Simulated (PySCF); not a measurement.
Frequency calculation, with input and output: CuBr$_{2}$

The run: frequency calculation of CuBr$_{2}$, multiplicity 2. Method and program: UKS-based PBE0, Cu def2-TZVP, Br def2-TZVP; non-relativistic Hamiltonian; density fitting (PySCF 2.14.0).

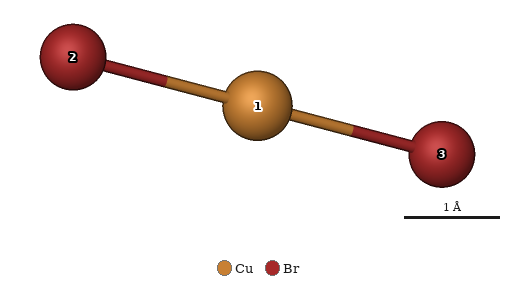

Fig. 1: The input geometry (ball-and-stick view, seen at a tilt; atoms are numbered from 1 in the order of the input). Sticks mark near contacts.

### Input
```python
from pyscf import gto, scf, dft
mol = gto.M(atom='''
Cu     0.000000     0.000000     0.000000
Br     2.203868    -0.000000     0.000000
Br    -2.203868     0.000000    -0.000000''',
    basis={'Cu': 'def2-TZVP', 'Br': 'def2-TZVP'},
    charge=0, spin=1)
mf = dft.UKS(mol, xc='PBE0')
mf.grids.atom_grid = (75, 302)
aux = {'Cu': 'def2-universal-JKFIT', 'Br': 'def2-universal-JKFIT'}
mf = mf.density_fit(auxbasis=aux)
mf.conv_tol = 1e-09
mf.diis_space = 10
mf.max_cycle = 60
mf.verbose = 4
mf.kernel()
```

The script is an equivalent of the set-up of the self-consistent field. The run itself was carried out by a driver, which started from the orbitals of the step before it where there was one and computed the further properties.

Launched with:
```bash
OMP_NUM_THREADS=4 python axn.py task.json out
```

### Output
```
init E= -6788.06735822556
  alpha nocc = 50  HOMO = -0.311803795673488  LUMO = -0.0295006438581362
  beta  nocc = 49  HOMO = -0.305496953914982  LUMO = -0.223868546798951
  HOMO = -0.305496953915  LUMO = -0.223868546799  gap/eV = 2.22122
cycle= 1 E= -6788.06735822541  delta_E= 1.51e-10  |g|= 2.9e-05  |ddm|= 1.41e-05
  alpha nocc = 50  HOMO = -0.311802215067346  LUMO = -0.0294981191416417
  beta  nocc = 49  HOMO = -0.305494923928903  LUMO = -0.223862095171603
  HOMO = -0.305494923929  LUMO = -0.223862095172  gap/eV = 2.22134
cycle= 2 E= -6788.06735822274  delta_E= 2.67e-09  |g|= 0.000121  |ddm|= 5.56e-05
  alpha nocc = 50  HOMO = -0.311803569328762  LUMO = -0.0295000885444967
  beta  nocc = 49  HOMO = -0.305496630817045  LUMO = -0.223867283619303
  HOMO = -0.305496630817  LUMO = -0.223867283619  gap/eV = 2.22125
cycle= 3 E= -6788.06735822556  delta_E= -2.83e-09  |g|= 1.51e-06  |ddm|= 4.36e-05
  alpha nocc = 50  HOMO = -0.311803534118105  LUMO = -0.0295001344952768
  beta  nocc = 49  HOMO = -0.305496602680031  LUMO = -0.223867315244831
  HOMO = -0.30549660268  LUMO = -0.223867315245  gap/eV = 2.22125
cycle= 4 E= -6788.06735822557  delta_E= -5.46e-12  |g|= 6.37e-08  |ddm|= 1.08e-06
  alpha nocc = 50  HOMO = -0.311803536310687  LUMO = -0.0295001390925185
  beta  nocc = 49  HOMO = -0.305496605608003  LUMO = -0.223867323050117
  HOMO = -0.305496605608  LUMO = -0.22386732305  gap/eV = 2.22125
Extra cycle  E= -6788.06735822557  delta_E= -4.55e-12  |g|= 1.8e-07  |ddm|= 1.89e-07
converged SCF energy = -6788.06735822557  <S^2> = 0.756212  2S+1 = 2.0062024
```

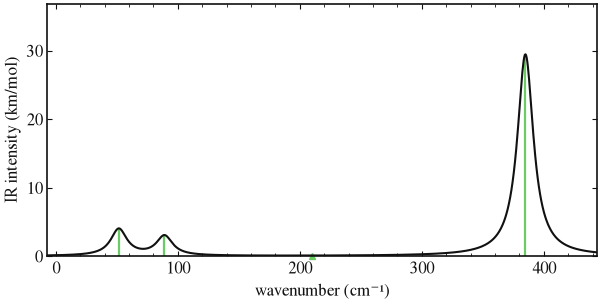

Fig. 2: Harmonic infrared spectrum, unscaled: sticks (degenerate modes added up, dark ones marked on the axis) with a Lorentzian envelope of 16 cm⁻¹ full width, scaled to the tallest stick. 4 modes from 52 to 385 cm⁻¹, none imaginary. The strongest line is at 385 cm⁻¹ (29 km/mol). All modes, in cm⁻¹ (km/mol): 52 (3.9), 89 (2.9), 210 (0.0), 385 (29). The two bends of a linear molecule should be equal; they aren't, because the electronic state found breaks the axial symmetry.

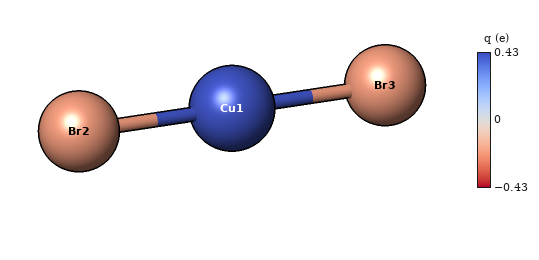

Fig. 3: Mulliken charges, as the colour of each atom (ball-and-stick view, seen at an oblique angle; atoms are numbered from 1 in the order of the input; Mulliken charges depend strongly on the basis). By element: Cu +0.41 and Br −0.20 e.

### Results in brief

| quantity | value |
| --- | --- |
| outcome | converged |
| total energy | −6788.067358 hartree |
| ⟨S²⟩ | 0.756 |
| zero-point energy | 0.001675 hartree |
| dipole moment | 0.00 D |
| wavenumbers, lowest and highest | 52 and 385 cm⁻¹ |
| hardware | 4 threads of Arm Neoverse V2, 24 GiB of memory available, shared host |
| wall time | 55 s (CPU time 3 min) |
| peak memory | 1.2 GiB |

### Remarks

Checks after the run noted: the SCF density has lower symmetry than the nuclear frame.
